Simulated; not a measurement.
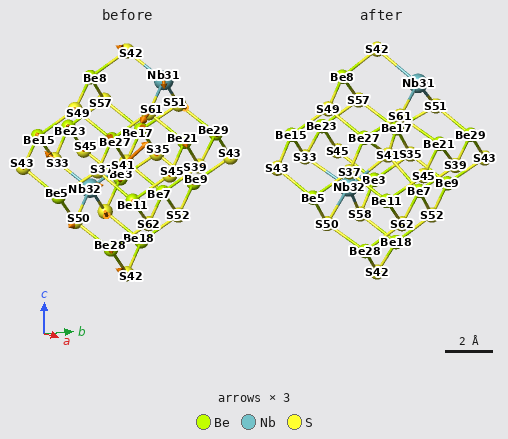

The structure of a defect cell of composition Be30Nb2S32 before (left) and after (right) a relaxation, at one scale. The orange arrows give the displacements, magnified 3 times.

Style: ball-and-stick. Shown: the atoms within 5.0 Å of the atom that moves most (axes of the cell of the calculation (origin shifted)), slightly off an axis.

Method: DFT, PBEsol, PAW, plane waves. (plane-wave cutoff 420 eV; k-point mesh 1 × 1 × 1; mesh shifted by (0.25, 0.25, 0.25); no spin polarisation; atoms relaxed in a fixed cell; force threshold 0.03 eV/Å; at most 80 steps)

Describe what moved and what it gained.

After 7 geometry steps the energy has fallen by 6.317 eV per cell of the calculation. Largest force component: 5.1 eV/Å at the start, 0.01 eV/Å at the end. The atom that moves furthest is S41 (0.47 Å roughly along [1 1 1]). Largest moves by element: S 0.47 Å, Nb 0.22 Å, Be 0.16 Å. The lattice vectors keep their values. Near-neighbour distances that change, for instance: Nb32–S33 2.023 → 2.369 Å, Nb32–S58 2.073 → 2.347 Å, Nb31–S51 2.069 → 2.340 Å, Nb31–S42 2.094 → 2.363 Å. Bond angles that change, for instance: Be17–S41–Be27 109.8° → 122.7°, Be7–S41–Nb32 108.4° → 95.6°, Be27–S41–Nb32 110.4° → 98.4°.

Timing: the PBEsol relaxation behind this (64 atoms in its input) needed 49 s on 7 threads of Arm Neoverse V2. Launch command: `dft run in.yaml --threads 7 --pin off --max-ram 13300MiB --runs-dir r --events-out ev --progress --plain`. The host was shared, so the time is rough. The program was a development build.
